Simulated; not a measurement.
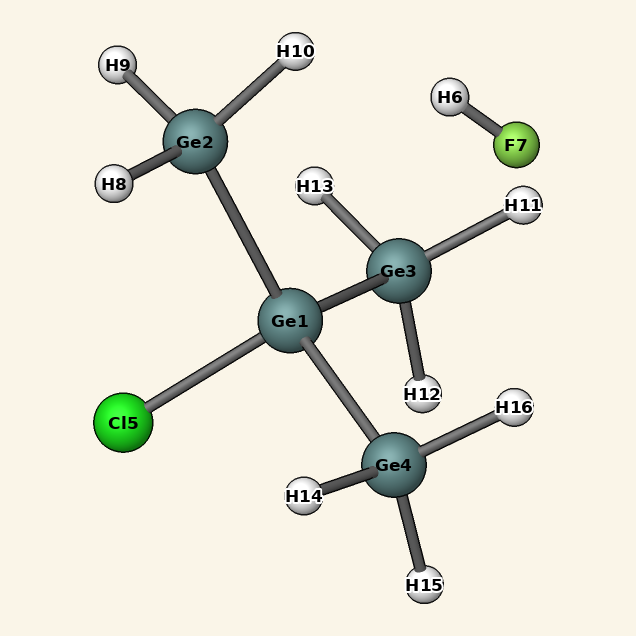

The questions are on Mulliken charges. The geometry was computed by an optimisation with PBE0-D4/def2-TZVP. Properties computed with RKS PBE0-D4/def2-TZVP.

Q: Which atom carries the highest charge (most positive or least negative)?

A: H6 (0.39 e).

Q: And the lowest?

A: F7 (−0.38 e).

Give the Mulliken charges atom by atom.

```csv
atom,value (e)
Ge1,0.02
Ge2,0.02
Ge3,0.03
Ge4,0.03
Cl5,−0.34
H6,0.39
F7,−0.38
H8,0.04
H9,0.04
H10,−0.04
H11,0.04
H12,0.03
H13,0.02
H14,0.03
H15,0.03
H16,0.04
```

Mulliken values depend strongly on the basis set and can even reverse the polarity of a bond.

Time and hardware: the PBE0-D4/def2-TZVP run behind this (16 atoms in its input) needed 73 s on one NVIDIA H100 GPU, with 4 threads of AMD EPYC 7R13. The host and GPU were shared, so the time is rough. The program was a development build.
